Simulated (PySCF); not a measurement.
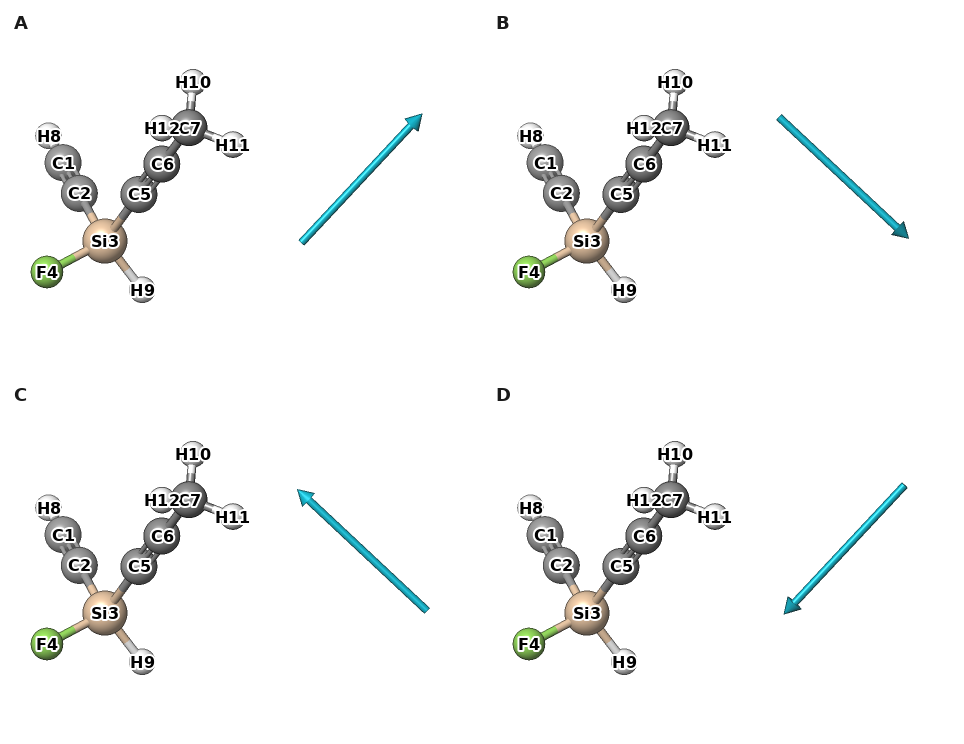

The same molecule four times, each with an arrow. The geometry was computed by an optimisation with GFN2-xTB. No frequency run is at hand to confirm it as a minimum. Method: PBE0/pcSseg-1, gas phase (PySCF 2.14.0).

Which arrow points along the dipole moment, from the negative to the positive end?

A. The dipole moment is 2.88 D; it points from the side of F4 to the side of H10 (the outermost atoms at the two ends).

The geometry is semi-empirical. Around Si such bond lengths and angles can be off by a tenth of an ångström or more and by several degrees, and values that hang on the shape move with them.

Cost: the PBE0/pcSseg-1 NMR shielding run behind this (12 atoms in its input) took 38 s of wall time on one thread of Arm Neoverse N1, with a peak memory of 0.7 GiB. The host was shared with other jobs.
